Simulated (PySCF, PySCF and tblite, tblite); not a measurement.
# C₅H₉N: a scan of pyramidal angle

How do energy and shieldings of C₅H₉N (`N[C@@H]1[C@H]2CC[C@@H]12`) change along pyramidal angle?

Computed with tblite 0.8.0 (tight binding) and PySCF 2.14.0 (DFT, with response routines of our own); each step states its level. Atoms count from 0 throughout.

## 1. The starting structure

15 atoms, charge 0, multiplicity 1; geometry from: force field or distance geometry start.

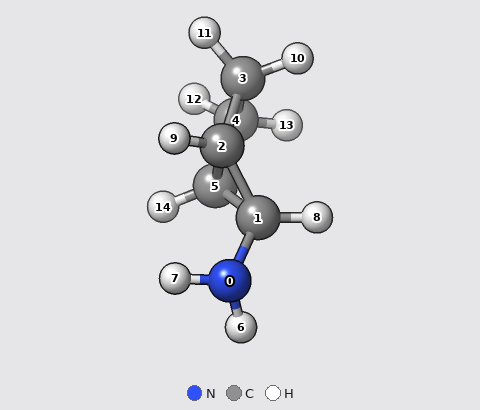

The starting geometry (nitrogen blue, carbon grey, hydrogen white), atoms numbered.

## 2. GFN2-xTB relaxation, start minimum

What the job is given:

```
{"job": {"xc": "GFN2-xTB", "basis": "xTB", "kind": "relax"}, "charge": 0, "multiplicity": 1}
N      2.419800     0.137900     0.320800
C      0.996200     0.512300     0.382500
C     -0.018500    -0.558300     0.618900
C     -1.492500    -0.327900     0.632100
C     -1.385800     0.357200    -0.726600
C      0.071100     0.113100    -0.718700
H      2.925100     0.807000    -0.262000
H      2.544900    -0.766000    -0.111300
H      0.822100     1.464800     0.871300
H      0.242400    -1.598500     0.697900
H     -1.843500     0.313200     1.447600
H     -2.100100    -1.251300     0.640600
H     -1.934100    -0.145000    -1.528400
H     -1.663600     1.415800    -0.731900
H      0.412300    -0.466400    -1.554800
```

Started as:

```bash
$ OMP_NUM_THREADS=1 python ens_run.py task.json out
```

One launch serves the whole session.

The log of the run:

```text
step      E/eV     max force
  0    -493.31980    2.687
  1    -493.51609    1.636
  2    -493.62742    1.040
  3    -493.79262    0.657
  4    -493.82523    0.524
  5    -493.87376    0.540
  6    -493.90643    0.495
  7    -493.94430    0.415
  8    -493.97010    0.437
  9    -493.98964    0.377
 10    -494.00254    0.268
 11    -494.01070    0.205
 12    -494.01577    0.161
 13    -494.01976    0.165
 14    -494.02351    0.191
 15    -494.02728    0.160
 16    -494.03112    0.200
 17    -494.03496    0.176
 18    -494.03864    0.158
 19    -494.04175    0.170
 20    -494.04401    0.165
 21    -494.04564    0.149
 22    -494.04698    0.125
 23    -494.04827    0.107
 24    -494.04938    0.090
 25    -494.05010    0.052
 26    -494.05051    0.050
 27    -494.05083    0.042
 28    -494.05114    0.041
 29    -494.05137    0.028
 30    -494.05150    0.028
 31    -494.05158    0.024
 32    -494.05163    0.017
 33    -494.05166    0.010
 34    -494.05168    0.008
 35    -494.05168    0.006
 36    -494.05169    0.006
 37    -494.05170    0.007
 38    -494.05170    0.005
 39    -494.05170    0.004
 40    -494.05170    0.004
 41    -494.05171    0.005
 42    -494.05171    0.005
 43    -494.05171    0.004
 44    -494.05172    0.005
 45    -494.05172    0.006
 46    -494.05172    0.006
 47    -494.05173    0.007
 48    -494.05173    0.004
 49    -494.05174    0.005
 50    -494.05174    0.004
 51    -494.05174    0.004
 52    -494.05174    0.003
```

Gain 0.732 eV; displacement 0.19 Å root mean square.

## 3. Relaxed scan, pyramidal angle

What the job is given:

```
{"job": {"xc": "GFN2-xTB", "basis": "xTB", "coordinate": [["t", [7, 1, 6, 0], 0.3333333333333333], ["t", [1, 6, 7, 0], 0.3333333333333333], ["t", [6, 7, 1, 0], 0.3333333333333333]], "kind": "drive"}, "charge": 0, "multiplicity": 1}
N      2.306186     0.217499     0.375721
C      0.889156     0.421098     0.316444
C     -0.006987    -0.763020     0.501958
C     -1.446849    -0.293840     0.662700
C     -1.360757     0.394656    -0.717006
C      0.077005    -0.088402    -0.850245
H      2.791399     0.916431    -0.178145
H      2.549781    -0.697638     0.012461
H      0.608344     1.367477     0.768116
H      0.368280    -1.721923     0.820650
H     -1.626304     0.363949     1.512984
H     -2.164972    -1.110381     0.686575
H     -2.034225    -0.038661    -1.453407
H     -1.485421     1.478113    -0.715727
H      0.530948    -0.437367    -1.764991
```

The log of the run:

```text
point  coordinate     E/eV
  0    -35.000     -494.05169
  1    -25.600     -494.00225
  2    -13.300     -493.89025
  3     -0.300     -493.82118
  4     12.900     -493.84104
  5     25.600     -494.00203
  6     35.000     -494.05166
  7     42.800     -493.98256
```

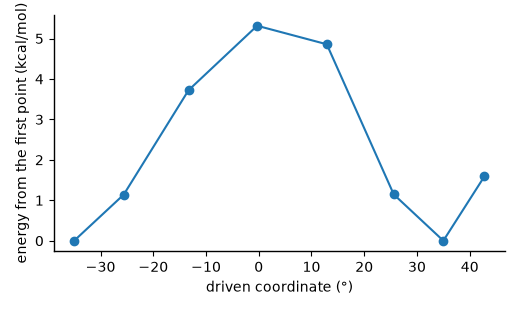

Energy along the scan.

## 4. Relaxed scan, pyramidal angle

job is that of step 3.

The log of the run:

```text
point  coordinate     E/eV
  0    -42.800     -493.98254
```

## 5. Shieldings, coordinate held at 42.8: BHandHLYP/STO-3G in cyclohexane

What the job is given:

```
{"job": {"kind": "nmr", "xc": "BHandHLYP", "basis": "STO-3G", "solvent": "cyclohexane", "every": 1, "pop": false}, "charge": 0, "multiplicity": 1}
N      2.338014     0.394791    -0.011905
C      0.900985     0.513421     0.121536
C      0.059891    -0.683291     0.480578
C     -1.380500    -0.242794     0.703753
C     -1.407259     0.338532    -0.726706
C      0.032598    -0.117365    -0.922617
H      2.687150     0.345901     0.947654
H      2.491968    -0.560648    -0.338141
H      0.618993     1.484342     0.516671
H      0.487118    -1.605339     0.845066
H     -1.524478     0.475357     1.511632
H     -2.071084    -1.072241     0.839646
H     -2.113495    -0.168093    -1.380386
H     -1.562671     1.414785    -0.798183
H      0.436291    -0.517065    -1.838529
```

The log of the run:

```text
coarse grid: 12072 points
cycle   1  E = -247.3811662071  dE =  1.353e+00  |g| = 2.865e-01  |ddm| = 4.899e+00
cycle   2  E = -247.4064884861  dE = -2.532e-02  |g| = 1.348e-01  |ddm| = 5.793e-01
cycle   3  E = -247.4119677609  dE = -5.479e-03  |g| = 1.947e-02  |ddm| = 1.957e-01
cycle   4  E = -247.4121012709  dE = -1.335e-04  |g| = 5.386e-03  |ddm| = 3.630e-02
cycle   5  E = -247.4121108904  dE = -9.620e-06  |g| = 8.520e-04  |ddm| = 8.898e-03
final grid: 115384 points
cycle   6  E = -247.4078753923  dE = -5.063e-06  |g| = 1.502e-03  |ddm| = 8.133e-03
cycle   7  E = -247.4078760116  dE = -6.193e-07  |g| = 7.145e-04  |ddm| = 3.280e-03
cycle   8  E = -247.4078761766  dE = -1.650e-07  |g| = 8.841e-05  |ddm| = 1.051e-03
cycle   9  E = -247.4078761791  dE = -2.516e-09  |g| = 1.876e-05  |ddm| = 1.435e-04
cycle  10  E = -247.4078761793  dE = -1.733e-10  |g| = 4.246e-06  |ddm| = 5.257e-05
converged SCF energy = -247.4078761793

GIAO shielding tensors (ppm)
atom      isotropic    diamagn.    paramagn.     s11        s22        s33       span
  0 N      285.069     306.960     -21.890    265.690    292.571    296.947     31.257
  1 C      197.239     253.063     -55.824    169.184    182.043    240.491     71.307
  2 C      214.861     254.457     -39.596    191.456    199.823    253.305     61.849
  3 C      208.721     248.298     -39.577    198.359    205.805    221.999     23.641
  4 C      208.436     248.266     -39.830    197.981    205.743    221.584     23.603
  5 C      214.390     254.341     -39.951    191.324    200.938    250.906     59.582
  6 H       32.413      30.046       2.367     24.660     29.195     43.385     18.725
  7 H       33.513      31.212       2.302     24.881     32.508     43.150     18.269
  8 H       31.557      33.799      -2.242     24.280     31.383     39.007     14.726
  9 H       32.558      33.148      -0.590     26.258     29.849     41.566     15.308
 10 H       32.053      31.921       0.133     27.273     28.466     40.421     13.148
 11 H       31.603      31.163       0.440     27.172     27.596     40.040     12.868
 12 H       31.554      30.995       0.559     27.103     27.486     40.074     12.971
 13 H       31.956      31.662       0.294     27.071     28.394     40.405     13.334
 14 H       32.188      32.602      -0.414     25.607     29.660     41.296     15.690
```

Run time: 5.8 s. Hardware: 1 thread of Arm Neoverse V2, shared host; peak memory 0.39 GiB.

In short: HOMO -5.85 eV, LUMO 8.78 eV; dipole 1.76 D.

The input is unsound on purpose (minimal basis), so these values are not to be used.

## 6. Shieldings, coordinate held at -0.3: BHandHLYP/STO-3G in cyclohexane

What the job is given:

```
{"job": {"kind": "nmr", "xc": "BHandHLYP", "basis": "STO-3G", "solvent": "cyclohexane", "every": 1, "pop": false}, "charge": 0, "multiplicity": 1}
N      2.287900     0.198869     0.174164
C      0.893106     0.416309     0.217893
C     -0.001617    -0.759869     0.450104
C     -1.432375    -0.287750     0.672758
C     -1.407429     0.395546    -0.711576
C      0.019891    -0.094191    -0.910742
H      2.914731     0.965897     0.059800
H      2.659043    -0.724240     0.250553
H      0.626778     1.368143     0.671097
H      0.381205    -1.722551     0.750366
H     -1.577124     0.372086     1.528880
H     -2.148940    -1.104388     0.730185
H     -2.117578    -0.036010    -1.413598
H     -1.528539     1.479483    -0.705532
H      0.430597    -0.455871    -1.838664
```

The log of the run:

```text
coarse grid: 12072 points
cycle   1  E = -247.3653643395  dE =  1.420e+00  |g| = 3.057e-01  |ddm| = 4.936e+00
cycle   2  E = -247.3926714428  dE = -2.731e-02  |g| = 1.286e-01  |ddm| = 6.030e-01
cycle   3  E = -247.3976418634  dE = -4.970e-03  |g| = 1.605e-02  |ddm| = 1.844e-01
cycle   4  E = -247.3977318295  dE = -8.997e-05  |g| = 4.439e-03  |ddm| = 3.047e-02
cycle   5  E = -247.3977383057  dE = -6.476e-06  |g| = 4.193e-04  |ddm| = 6.719e-03
final grid: 115384 points
cycle   6  E = -247.3939157725  dE = -4.684e-06  |g| = 1.398e-03  |ddm| = 7.653e-03
cycle   7  E = -247.3939163234  dE = -5.509e-07  |g| = 6.037e-04  |ddm| = 2.960e-03
cycle   8  E = -247.3939164440  dE = -1.206e-07  |g| = 4.825e-05  |ddm| = 8.843e-04
cycle   9  E = -247.3939164448  dE = -7.737e-10  |g| = 1.160e-05  |ddm| = 8.031e-05
converged SCF energy = -247.3939164448

GIAO shielding tensors (ppm)
atom      isotropic    diamagn.    paramagn.     s11        s22        s33       span
  0 N      308.028     311.021      -2.993    261.276    322.573    340.236     78.960
  1 C      198.010     251.755     -53.745    169.353    185.310    239.367     70.015
  2 C      214.756     253.914     -39.158    191.326    200.949    251.994     60.668
  3 C      208.659     248.091     -39.432    198.612    205.519    221.846     23.234
  4 C      208.696     248.204     -39.509    198.239    206.033    221.815     23.575
  5 C      215.693     254.163     -38.470    192.390    200.173    254.517     62.127
  6 H       33.195      30.240       2.954     23.454     29.345     46.786     23.332
  7 H       33.750      30.926       2.824     23.470     31.421     46.359     22.889
  8 H       31.556      33.706      -2.150     23.980     31.639     39.050     15.071
  9 H       32.448      32.906      -0.458     25.777     30.023     41.545     15.769
 10 H       32.057      31.701       0.356     27.245     28.500     40.426     13.180
 11 H       31.598      30.999       0.599     27.171     27.545     40.079     12.908
 12 H       31.641      30.970       0.671     27.167     27.602     40.154     12.987
 13 H       32.105      31.764       0.341     27.309     28.558     40.446     13.137
 14 H       32.273      32.504      -0.231     25.702     29.690     41.428     15.727
```

Wall time 2.9 s (1 thread of Arm Neoverse V2, shared host); peak memory 0.43 GiB.

In short: HOMO -4.74 eV, LUMO 9.05 eV; dipole 0.58 D.

The input is unsound on purpose (minimal basis), so these values are not to be used.

## 7. Shieldings, coordinate held at -42.8: BHandHLYP/STO-3G in cyclohexane

What the job is given:

```
{"job": {"kind": "nmr", "xc": "BHandHLYP", "basis": "STO-3G", "solvent": "cyclohexane", "every": 1, "pop": false}, "charge": 0, "multiplicity": 1}
N      2.326209     0.218132     0.413591
C      0.894336     0.421876     0.343305
C     -0.003443    -0.763344     0.518645
C     -1.444550    -0.292301     0.659989
C     -1.338335     0.396387    -0.718337
C      0.101185    -0.087449    -0.831415
H      2.719552     0.889686    -0.249265
H      2.487944    -0.667917    -0.067984
H      0.605800     1.365776     0.795180
H      0.369305    -1.720608     0.844457
H     -1.632387     0.367451     1.506773
H     -2.165406    -1.106562     0.675675
H     -2.001764    -0.036527    -1.463959
H     -1.462443     1.479874    -0.719109
H      0.567206    -0.432085    -1.742407
```

The log of the run:

```text
coarse grid: 12072 points
cycle   1  E = -247.3810639686  dE =  1.353e+00  |g| = 2.865e-01  |ddm| = 4.899e+00
cycle   2  E = -247.4063942926  dE = -2.533e-02  |g| = 1.348e-01  |ddm| = 5.794e-01
cycle   3  E = -247.4118754488  dE = -5.481e-03  |g| = 1.946e-02  |ddm| = 1.958e-01
cycle   4  E = -247.4120088506  dE = -1.334e-04  |g| = 5.385e-03  |ddm| = 3.630e-02
cycle   5  E = -247.4120184673  dE = -9.617e-06  |g| = 8.532e-04  |ddm| = 8.897e-03
final grid: 115384 points
cycle   6  E = -247.4078574634  dE = -5.162e-06  |g| = 1.588e-03  |ddm| = 8.255e-03
cycle   7  E = -247.4078581226  dE = -6.591e-07  |g| = 8.133e-04  |ddm| = 3.502e-03
cycle   8  E = -247.4078583314  dE = -2.088e-07  |g| = 1.067e-04  |ddm| = 1.182e-03
cycle   9  E = -247.4078583351  dE = -3.683e-09  |g| = 1.824e-05  |ddm| = 1.671e-04
cycle  10  E = -247.4078583353  dE = -1.786e-10  |g| = 4.227e-06  |ddm| = 5.609e-05
converged SCF energy = -247.4078583353

GIAO shielding tensors (ppm)
atom      isotropic    diamagn.    paramagn.     s11        s22        s33       span
  0 N      285.029     306.953     -21.924    265.641    292.650    296.797     31.156
  1 C      197.268     253.073     -55.804    169.266    182.078    240.461     71.194
  2 C      214.336     254.301     -39.965    191.294    200.848    250.867     59.574
  3 C      208.459     248.258     -39.800    198.017    205.759    221.600     23.583
  4 C      208.677     248.306     -39.628    198.307    205.747    221.979     23.671
  5 C      214.849     254.496     -39.647    191.459    199.823    253.264     61.805
  6 H       32.417      30.040       2.377     24.674     29.192     43.384     18.710
  7 H       33.513      31.214       2.299     24.887     32.515     43.138     18.252
  8 H       31.553      33.784      -2.231     24.279     31.370     39.010     14.731
  9 H       32.196      32.620      -0.423     25.612     29.675     41.302     15.690
 10 H       31.956      31.660       0.296     27.070     28.386     40.411     13.341
 11 H       31.552      31.003       0.548     27.103     27.486     40.066     12.963
 12 H       31.602      31.157       0.445     27.169     27.594     40.042     12.873
 13 H       32.048      31.916       0.132     27.266     28.470     40.410     13.144
 14 H       32.550      33.140      -0.590     26.254     29.842     41.553     15.298
```

Run time: 3 s. Hardware: 1 thread of Arm Neoverse V2, shared host; peak memory 0.43 GiB.

Key values: HOMO -5.86 eV, LUMO 8.78 eV; dipole 1.77 D.

The input is unsound on purpose (minimal basis), so these values are not to be used.

(Continued in part 2 of 4.)
